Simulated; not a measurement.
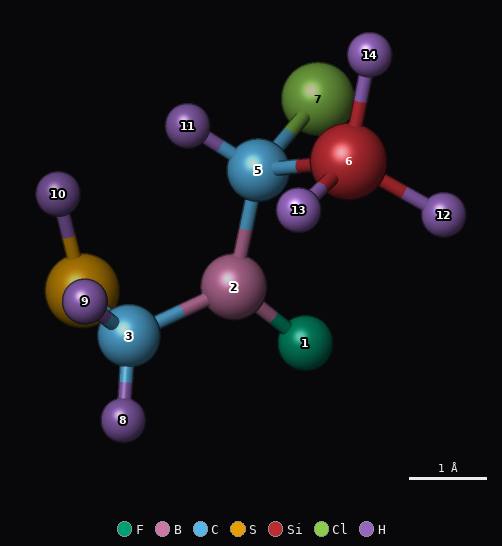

Fig. 1: The starting structure (ball-and-stick view, seen at a tilt; atoms are numbered from 1 in the order of the input).

C2H7BClFSSi: molecular dynamics (part 1 of 3)

System: C2H7BClFSSi, SMILES FB(CS)C([SiH3])Cl.
Method: RKS PBE-D4/STO-3G.

One setting was made poor on purpose. It belongs to a series of runs on one base structure; here: dynamics from the start. Figures and captions count atoms from 1; the log counts them from 0 in places.

### Output
```
Engine: dft, aarch64-unknown-linux-gnu
Functional definition: PBE
  parameter kappa = 0.804
  parameter beta = 0.06672455060314922
  exchange = pbe_x(kappa = kappa, mu = beta*pi^2/3)
  correlation = pbe_c(beta = beta)
755 factors; integrals over basis functions are off by at most 1.5e-5 eV
mean field evaluation 1: about -36375.0472 eV, gradient 2.0e1 eV
mean field evaluation 2: about -36374.6390 eV, gradient 2.3e1 eV
mean field evaluation 4: about -36376.5467 eV, gradient 1.1e0 eV
mean field evaluation 8: about -36376.4336 eV, gradient 3.8e-2 eV
mean field -36376.43360392 eV, -1336.8092781118 hartree, gradient 5.5e-5 eV, S^2 0.000000; 0 other end points of the search recorded, 0 dependent functions left out
the calculation of the forces begins
reference -36376.43362937 eV, -1336.8092790470 hartree; 40, 40 occupied and 14, 14 virtual orbitals, 755 factors
md step     0: t =     0.00 fs  T =   300.0 K  F+E_penalty+E_count = -36376.86111943 eV  E_kin = 0.465336 eV  conserved = -36376.39578344 eV  (24 SCF iters)
these checks for a lower state are left out or cut short: starts, cluster_reference, orbital_swaps, neighbouring_geometries, increment
755 factors; integrals over basis functions are off by at most 1.2e-5 eV
mean field evaluation 16: about -36376.2717 eV, gradient 3.0e0 eV
mean field -36376.18838261 eV, -1336.8002663949 hartree, gradient 1.8e-5 eV, S^2 0.000000; 0 other end points of the search recorded, 0 dependent functions left out
[... from here on the field's lines of each further geometry are left out, up to the last ...]
md step     1: t =     2.50 fs  T =   196.9 K  F+E_penalty+E_count = -36376.61520830 eV  E_kin = 0.305424 eV  conserved = -36376.30978413 eV  (25 SCF iters, 7 dispersion substeps)
md step     2: t =     5.00 fs  T =   154.9 K  F+E_penalty+E_count = -36376.61568687 eV  E_kin = 0.240198 eV  conserved = -36376.37548873 eV  (26 SCF iters, 7 dispersion substeps)
md step     3: t =     7.50 fs  T =    71.6 K  F+E_penalty+E_count = -36376.33415403 eV  E_kin = 0.111116 eV  conserved = -36376.22303757 eV  (26 SCF iters, 7 dispersion substeps)
md step     4: t =    10.00 fs  T =   148.4 K  F+E_penalty+E_count = -36376.44922130 eV  E_kin = 0.230174 eV  conserved = -36376.21904770 eV  (26 SCF iters, 7 dispersion substeps)
md step     5: t =    12.50 fs  T =   205.9 K  F+E_penalty+E_count = -36376.53648765 eV  E_kin = 0.319390 eV  conserved = -36376.21709757 eV  (25 SCF iters, 7 dispersion substeps)
md step     6: t =    15.00 fs  T =   215.5 K  F+E_penalty+E_count = -36376.59671996 eV  E_kin = 0.334325 eV  conserved = -36376.26239460 eV  (25 SCF iters, 7 dispersion substeps)
md step     7: t =    17.50 fs  T =   195.7 K  F+E_penalty+E_count = -36376.65912897 eV  E_kin = 0.303519 eV  conserved = -36376.35560964 eV  (26 SCF iters, 7 dispersion substeps)
md step     8: t =    20.00 fs  T =   105.4 K  F+E_penalty+E_count = -36376.46025680 eV  E_kin = 0.163494 eV  conserved = -36376.29676251 eV  (25 SCF iters, 7 dispersion substeps)
md step     9: t =    22.50 fs  T =   128.2 K  F+E_penalty+E_count = -36376.54880807 eV  E_kin = 0.198815 eV  conserved = -36376.34999320 eV  (25 SCF iters, 7 dispersion substeps)
md step    10: t =    25.00 fs  T =   129.2 K  F+E_penalty+E_count = -36376.45210264 eV  E_kin = 0.200404 eV  conserved = -36376.25169906 eV  (26 SCF iters, 7 dispersion substeps)
md step    11: t =    27.50 fs  T =   199.3 K  F+E_penalty+E_count = -36376.58388776 eV  E_kin = 0.309164 eV  conserved = -36376.27472382 eV  (25 SCF iters, 7 dispersion substeps)
md step    12: t =    30.00 fs  T =   194.8 K  F+E_penalty+E_count = -36376.55402609 eV  E_kin = 0.302174 eV  conserved = -36376.25185170 eV  (25 SCF iters, 7 dispersion substeps)
md step    13: t =    32.50 fs  T =   160.3 K  F+E_penalty+E_count = -36376.51718708 eV  E_kin = 0.248597 eV  conserved = -36376.26858972 eV  (26 SCF iters, 7 dispersion substeps)
md step    14: t =    35.00 fs  T =   128.2 K  F+E_penalty+E_count = -36376.48432573 eV  E_kin = 0.198894 eV  conserved = -36376.28543128 eV  (25 SCF iters, 7 dispersion substeps)
md step    15: t =    37.50 fs  T =   114.6 K  F+E_penalty+E_count = -36376.44139501 eV  E_kin = 0.177740 eV  conserved = -36376.26365532 eV  (26 SCF iters, 7 dispersion substeps)
md step    16: t =    40.00 fs  T =   171.4 K  F+E_penalty+E_count = -36376.56700401 eV  E_kin = 0.265912 eV  conserved = -36376.30109171 eV  (26 SCF iters, 7 dispersion substeps)
md step    17: t =    42.50 fs  T =   184.9 K  F+E_penalty+E_count = -36376.56584927 eV  E_kin = 0.286826 eV  conserved = -36376.27902328 eV  (25 SCF iters, 7 dispersion substeps)
md step    18: t =    45.00 fs  T =   180.7 K  F+E_penalty+E_count = -36376.62408703 eV  E_kin = 0.280269 eV  conserved = -36376.34381791 eV  (24 SCF iters, 7 dispersion substeps)
md step    19: t =    47.50 fs  T =   109.0 K  F+E_penalty+E_count = -36376.46833694 eV  E_kin = 0.169046 eV  conserved = -36376.29929061 eV  (25 SCF iters, 7 dispersion substeps)
md step    20: t =    50.00 fs  T =    97.1 K  F+E_penalty+E_count = -36376.47336149 eV  E_kin = 0.150568 eV  conserved = -36376.32279375 eV  (26 SCF iters, 7 dispersion substeps)
md step    21: t =    52.50 fs  T =   109.5 K  F+E_penalty+E_count = -36376.42451774 eV  E_kin = 0.169809 eV  conserved = -36376.25470897 eV  (26 SCF iters, 7 dispersion substeps)
md step    22: t =    55.00 fs  T =   155.4 K  F+E_penalty+E_count = -36376.47130527 eV  E_kin = 0.241099 eV  conserved = -36376.23020637 eV  (25 SCF iters, 7 dispersion substeps)
md step    23: t =    57.50 fs  T =   186.0 K  F+E_penalty+E_count = -36376.53055294 eV  E_kin = 0.288476 eV  conserved = -36376.24207714 eV  (26 SCF iters, 7 dispersion substeps)
md step    24: t =    60.00 fs  T =   149.7 K  F+E_penalty+E_count = -36376.49342927 eV  E_kin = 0.232166 eV  conserved = -36376.26126334 eV  (25 SCF iters, 7 dispersion substeps)
md step    25: t =    62.50 fs  T =   149.2 K  F+E_penalty+E_count = -36376.61436473 eV  E_kin = 0.231457 eV  conserved = -36376.38290738 eV  (25 SCF iters, 7 dispersion substeps)
md step    26: t =    65.00 fs  T =    95.7 K  F+E_penalty+E_count = -36376.46761391 eV  E_kin = 0.148501 eV  conserved = -36376.31911261 eV  (25 SCF iters, 7 dispersion substeps)
md step    27: t =    67.50 fs  T =   133.5 K  F+E_penalty+E_count = -36376.58717372 eV  E_kin = 0.207041 eV  conserved = -36376.38013314 eV  (25 SCF iters, 7 dispersion substeps)
md step    28: t =    70.00 fs  T =   141.1 K  F+E_penalty+E_count = -36376.48333988 eV  E_kin = 0.218928 eV  conserved = -36376.26441200 eV  (26 SCF iters, 7 dispersion substeps)
md step    29: t =    72.50 fs  T =   181.6 K  F+E_penalty+E_count = -36376.50940158 eV  E_kin = 0.281630 eV  conserved = -36376.22777176 eV  (26 SCF iters, 7 dispersion substeps)
md step    30: t =    75.00 fs  T =   202.9 K  F+E_penalty+E_count = -36376.55374810 eV  E_kin = 0.314664 eV  conserved = -36376.23908412 eV  (25 SCF iters, 7 dispersion substeps)
md step    31: t =    77.50 fs  T =   154.7 K  F+E_penalty+E_count = -36376.46375413 eV  E_kin = 0.239912 eV  conserved = -36376.22384177 eV  (25 SCF iters, 7 dispersion substeps)
md step    32: t =    80.00 fs  T =   168.4 K  F+E_penalty+E_count = -36376.61241834 eV  E_kin = 0.261192 eV  conserved = -36376.35122640 eV  (25 SCF iters, 7 dispersion substeps)
md step    33: t =    82.50 fs  T =   121.0 K  F+E_penalty+E_count = -36376.49510322 eV  E_kin = 0.187750 eV  conserved = -36376.30735354 eV  (26 SCF iters, 7 dispersion substeps)
md step    34: t =    85.00 fs  T =   144.9 K  F+E_penalty+E_count = -36376.59419180 eV  E_kin = 0.224802 eV  conserved = -36376.36938996 eV  (25 SCF iters, 7 dispersion substeps)
md step    35: t =    87.50 fs  T =   121.5 K  F+E_penalty+E_count = -36376.48385922 eV  E_kin = 0.188424 eV  conserved = -36376.29543484 eV  (26 SCF iters, 7 dispersion substeps)
md step    36: t =    90.00 fs  T =   133.0 K  F+E_penalty+E_count = -36376.47951828 eV  E_kin = 0.206310 eV  conserved = -36376.27320826 eV  (26 SCF iters, 7 dispersion substeps)
md step    37: t =    92.50 fs  T =   159.1 K  F+E_penalty+E_count = -36376.51883296 eV  E_kin = 0.246709 eV  conserved = -36376.27212446 eV  (25 SCF iters, 7 dispersion substeps)
md step    38: t =    95.00 fs  T =   182.3 K  F+E_penalty+E_count = -36376.54905976 eV  E_kin = 0.282839 eV  conserved = -36376.26622084 eV  (25 SCF iters, 7 dispersion substeps)
md step    39: t =    97.50 fs  T =   194.9 K  F+E_penalty+E_count = -36376.62218886 eV  E_kin = 0.302362 eV  conserved = -36376.31982648 eV  (26 SCF iters, 7 dispersion substeps)
the calculation of the forces begins
reference -36376.09657452 eV, -1336.7968925097 hartree; 40, 40 occupied and 14, 14 virtual orbitals, 755 factors
755 factors; integrals over basis functions are off by at most 1.5e-5 eV
mean field -36376.09654953 eV, -1336.7968915913 hartree, gradient 1.7e-5 eV, S^2 0.000000; 1 other end points of the search recorded, 0 dependent functions left out
the calculation of the forces begins
reference -36376.09657452 eV, -1336.7968925097 hartree; 40, 40 occupied and 14, 14 virtual orbitals, 755 factors
md step    40: t =   100.00 fs  T =   152.2 K  F+E_penalty+E_count = -36376.52958808 eV  E_kin = 0.236125 eV  conserved = -36376.29346341 eV  (24 SCF iters, 7 dispersion substeps)
```

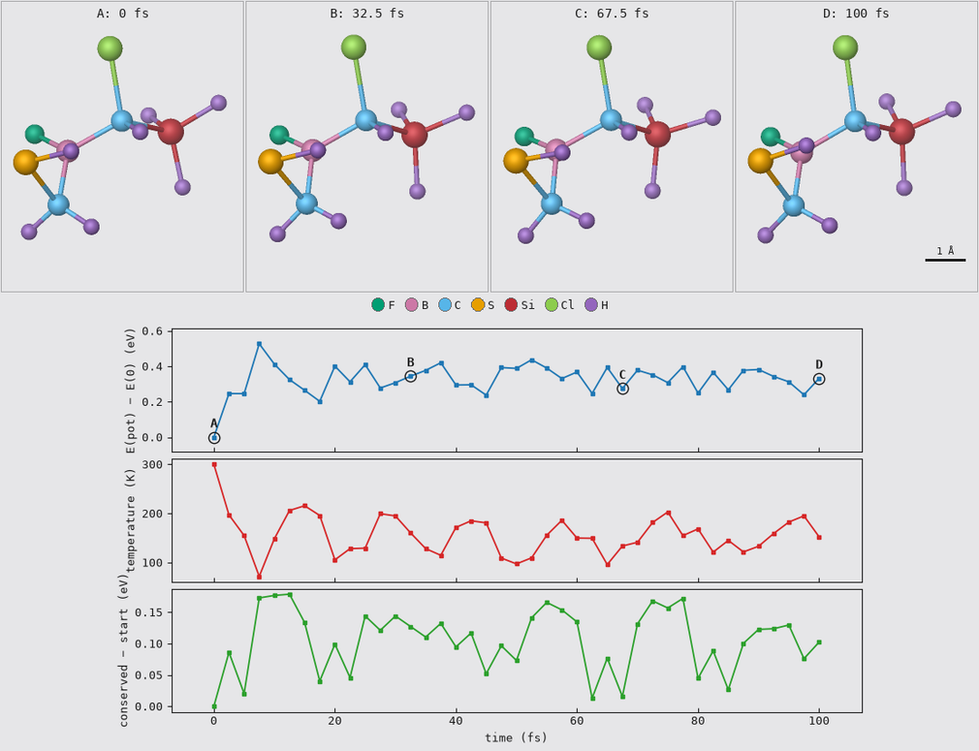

Fig. 2: Frames of the molecular dynamics (ball-and-stick, seen at a tilt) above the curves, on which the letters mark them. The trajectory kept here has 41 frames over 100 fs. The temperature starts at 300 K, ranges from 72 to 300 K and averages 149 K over the second half. The potential energy ends 0.332 eV above its first value. The conserved quantity stays within 0.18 eV. After an unweighted best fit of the last frame on the first, the root-mean-square displacement is 0.17 Å, and H12 has moved furthest (0.35 Å).

```
Total energy: -36376.52961307 eV, -1336.8128063829 hartree
Atom 0 at    -1.812637    -0.857883    -0.705097 Å, force     0.388580    -0.203537     0.148160 eV/Å
Atom 1 at    -0.605099    -0.755692    -0.121101 Å, force    -0.740897     0.379950    -0.189563 eV/Å
Atom 2 at     0.517805    -1.860855    -0.261868 Å, force     1.041444    -0.377788    -1.888461 eV/Å
Atom 3 at    -0.191499    -2.349134     1.386903 Å, force    -0.112954    -0.327558     0.081673 eV/Å
Atom 4 at    -0.179505     0.662473     0.504969 Å, force    -0.258618     0.094257     0.597742 eV/Å
Atom 5 at     0.048783     1.951502    -0.854315 Å, force     0.055655     0.750430     0.410015 eV/Å
Atom 6 at    -1.467210     1.355475     1.736653 Å, force     0.341885    -0.317836    -0.303371 eV/Å
Atom 7 at     0.322732    -2.646744    -1.117461 Å, force     0.604289     1.211179     2.030164 eV/Å
Atom 8 at     1.623211    -1.542487    -0.176538 Å, force    -1.529072    -0.731139    -0.267635 eV/Å
Atom 9 at     0.535306    -1.403041     2.063644 Å, force     0.052976    -0.108528     0.091190 eV/Å
Atom 10 at     0.742269     0.554745     1.118787 Å, force    -0.009504     0.234095    -0.061725 eV/Å
Atom 11 at    -1.223159     2.414080    -1.361056 Å, force    -0.271064    -0.503435    -0.444759 eV/Å
Atom 12 at     0.938555     1.328768    -1.815616 Å, force    -0.022263     0.159836    -0.331225 eV/Å
Atom 13 at     0.583402     3.211563    -0.354155 Å, force     0.459543    -0.259924     0.127794 eV/Å
Dipole moment:     0.576031    -0.449341    -0.167777 e Å
```

### Trajectory as extended XYZ (Å, eV, eV/Å), 41 frames, from step=0 to step=40
```
14
Properties=species:S:1:pos:R:3:forces:R:3 step=0 time_fs=0.0 energy=-36376.86112 temperature=300.0
F    -1.8657   -0.8726   -0.6178   -0.0002   0.0048  -0.0065
B    -0.6358   -0.7251   -0.1231    0.0076  -0.0105   0.0075
C     0.4587   -1.8597   -0.2857   -0.0120  -0.0025  -0.0054
S    -0.1573   -2.3878    1.3981    0.0049  -0.0029  -0.0047
C    -0.1833    0.6909    0.4922   -0.0055   0.0122  -0.0070
Si    0.1005    2.0088   -0.8498   -0.0002  -0.0064   0.0007
Cl   -1.4866    1.3375    1.6901    0.0056  -0.0014  -0.0014
H     0.2553   -2.6752   -1.0029   -0.0009   0.0040   0.0043
H     1.5349   -1.6151   -0.2701    0.0053  -0.0006   0.0030
H     0.6750   -1.5405    2.0852   -0.0034   0.0013   0.0070
H     0.7357    0.6076    1.1103    0.0015  -0.0014  -0.0004
H    -1.1077    2.1839   -1.6388    0.0002  -0.0016   0.0036
H     1.1767    1.5444   -1.7144   -0.0021   0.0037  -0.0014
H     0.4868    3.2738   -0.2445   -0.0009   0.0011   0.0008
14
Properties=species:S:1:pos:R:3:forces:R:3 step=1 time_fs=2.5 energy=-36376.61521 temperature=196.9
F    -1.8664   -0.8705   -0.6172   -0.4622  -0.1049  -0.2079
B    -0.6455   -0.7342   -0.1258    0.6735   0.3352   0.3099
C     0.4705   -1.8478   -0.2890    2.2873  -0.8215  -0.5637
S    -0.1617   -2.3873    1.3972    0.0921   0.0633  -0.2544
C    -0.1891    0.6946    0.5017    0.0817  -0.0527  -0.3202
Si    0.1053    2.0073   -0.8566   -0.8176  -0.5814  -0.3783
Cl   -1.4873    1.3353    1.6957   -0.0490   0.0245   0.0873
H     0.2838   -2.7563   -0.9387    0.0251   0.9798   0.1528
H     1.6400   -1.6061   -0.3329   -2.6784  -0.4437   0.3666
H     0.6528   -1.5363    2.0727    0.1842   0.2679   0.3532
H     0.7457    0.6259    1.1046   -0.1519  -0.0749  -0.0120
H    -1.1262    2.2735   -1.6212    0.4222  -0.3863   0.0948
H     1.1808    1.4870   -1.6932   -0.0836   0.1402  -0.0817
H     0.4517    3.2696   -0.3000    0.4767   0.6545   0.4537
14
Properties=species:S:1:pos:R:3:forces:R:3 step=2 time_fs=5.0 energy=-36376.61569 temperature=154.9
F    -1.8684   -0.8688   -0.6173   -0.6367  -0.1880  -0.3027
B    -0.6515   -0.7415   -0.1268    1.1707   0.3725   0.4737
C     0.4939   -1.8401   -0.2952   -0.2869  -1.1233   0.0731
S    -0.1660   -2.3868    1.3958    0.6102   0.6515  -0.1908
C    -0.1945    0.6980    0.5095    0.0051  -0.0900  -0.6804
Si    0.1084    2.0047   -0.8643   -0.7175   0.0258   0.1317
Cl   -1.4880    1.3331    1.7015   -0.0998   0.0492   0.1572
H     0.3138   -2.7787   -0.8654   -0.2165   0.5968  -0.5731
H     1.5849   -1.6236   -0.3738   -0.3613   0.1762   0.5554
H     0.6416   -1.5161    2.0813   -0.0930  -0.0042   0.2280
H     0.7466    0.6397    1.0983   -0.0852  -0.1309   0.0940
H    -1.1194    2.3401   -1.5980    0.3036  -0.6121  -0.1042
H     1.1799    1.4380   -1.6769   -0.1192   0.2376  -0.1652
H     0.4452    3.3045   -0.3284    0.5264   0.0390   0.3033
14
Properties=species:S:1:pos:R:3:forces:R:3 step=3 time_fs=7.5 energy=-36376.33415 temperature=71.6
F    -1.8725   -0.8677   -0.6183   -0.3690  -0.2236  -0.2270
B    -0.6510   -0.7467   -0.1251    1.1208   0.3007   0.4173
C     0.5158   -1.8380   -0.3010   -5.0046  -1.0741   1.2150
S    -0.1690   -2.3850    1.3940    0.9876   1.0953  -0.1127
C    -0.1999    0.7009    0.5140    0.0019  -0.1263  -0.8686
Si    0.1100    2.0020   -0.8716   -0.0597   0.7459   0.9293
Cl   -1.4889    1.3310    1.7075   -0.1409   0.0649   0.1855
H     0.3308   -2.7654   -0.8263   -0.4285  -0.3733  -1.3073
H     1.5081   -1.6306   -0.3814    4.2016   1.1725   0.3401
H     0.6249   -1.4961    2.1035   -0.3346  -0.2990  -0.0176
H     0.7424    0.6456    1.0975   -0.0236  -0.1352   0.1397
H    -1.0945    2.3700   -1.5810   -0.2087  -0.5718  -0.4467
H     1.1718    1.4032   -1.6704   -0.0952   0.2610  -0.2420
H     0.4701    3.3417   -0.3386    0.3527  -0.8371  -0.0049
14
Properties=species:S:1:pos:R:3:forces:R:3 step=4 time_fs=10.0 energy=-36376.44922 temperature=148.4
F    -1.8778   -0.8673   -0.6201    0.1786  -0.2022  -0.0316
B    -0.6442   -0.7502   -0.1210    0.3389   0.4645   0.2126
C     0.5125   -1.8413   -0.3007    1.9027   0.0599   0.3594
S    -0.1703   -2.3811    1.3920    0.6497   0.6920  -0.1296
C    -0.2053    0.7032    0.5140    0.2061  -0.1704  -0.7597
Si    0.1114    2.0010   -0.8770    0.1707   0.5731   1.0602
Cl   -1.4900    1.3290    1.7139   -0.1633   0.0686   0.1594
H     0.3222   -2.7744   -0.8654   -0.0003   0.3670  -0.6787
H     1.6827   -1.5674   -0.3687   -2.8454  -0.6487   0.5498
H     0.5881   -1.4941    2.1247   -0.1312  -0.0993  -0.0008
H     0.7368    0.6435    1.1051   -0.1165  -0.0835   0.0273
H    -1.0821    2.3657   -1.5908   -0.3767  -0.4472  -0.4874
H     1.1581    1.3841   -1.6785   -0.0563   0.2282  -0.2585
H     0.5161    3.3288   -0.3491    0.2429  -0.8019  -0.0224
14
Properties=species:S:1:pos:R:3:forces:R:3 step=5 time_fs=12.5 energy=-36376.53649 temperature=205.9
F    -1.8825   -0.8675   -0.6219    0.7954  -0.1823   0.1898
B    -0.6355   -0.7512   -0.1158   -0.4055   0.4404  -0.0738
C     0.5189   -1.8443   -0.2986    1.7514  -0.2722  -0.1913
S    -0.1703   -2.3760    1.3898    0.1141   0.0318  -0.4624
C    -0.2096    0.7046    0.5103    0.2872  -0.1978  -0.5670
Si    0.1132    2.0012   -0.8801   -0.3522  -0.3526   0.3457
Cl   -1.4914    1.3271    1.7205   -0.1551   0.0641   0.0834
H     0.3135   -2.7615   -0.9452    0.3511   1.1555   0.3402
H     1.6870   -1.5430   -0.3230   -2.8853  -0.8623   0.2676
H     0.5435   -1.4979    2.1458    0.2615   0.2789   0.1299
H     0.7243    0.6364    1.1144   -0.0802  -0.0123  -0.0451
H    -1.0922    2.3346   -1.6296    0.0708  -0.3514  -0.0730
H     1.1410    1.3786   -1.7020   -0.0448   0.1662  -0.1867
H     0.5766    3.2680   -0.3610    0.2914   0.0941   0.2426
14
Properties=species:S:1:pos:R:3:forces:R:3 step=6 time_fs=15.0 energy=-36376.59672 temperature=215.5
F    -1.8847   -0.8683   -0.6232    1.2219  -0.1764   0.3349
B    -0.6291   -0.7497   -0.1110   -0.7720   0.2066  -0.3005
C     0.5340   -1.8486   -0.2974   -4.7429  -0.6687   0.3465
S    -0.1701   -2.3708    1.3867   -0.0561  -0.1039  -0.4910
C    -0.2126    0.7051    0.5037    0.1827  -0.1957  -0.3783
Si    0.1143    2.0007   -0.8824   -0.6029  -0.9726  -0.2503
Cl   -1.4931    1.3254    1.7273   -0.1134   0.0522  -0.0317
H     0.3259   -2.6794   -1.0045    0.2196   0.1865   0.1940
H     1.5186   -1.5703   -0.2614    3.7380   0.8939   0.1701
H     0.5146   -1.4851    2.1747    0.2699   0.1514  -0.1553
H     0.7069    0.6286    1.1209    0.1068   0.0432  -0.0304
H    -1.0980    2.2825   -1.6729    0.3828  -0.1289   0.3124
H     1.1213    1.3830   -1.7366   -0.0455   0.0814  -0.0611
H     0.6546    3.2127   -0.3584    0.2111   0.6310   0.3407
```

The PBE-D4/STO-3G dynamics run behind this (14 atoms in its input) took 2.5 min of wall time on one thread of Arm Neoverse V2, with a peak memory of 0.11 GiB. Command: `dft run input.yaml --threads 1 --pin off --max-ram 2048MiB --backend cpu --events-out ev --progress --plain --runs-dir out`. The host was shared, so the time is rough. The program was a development build.
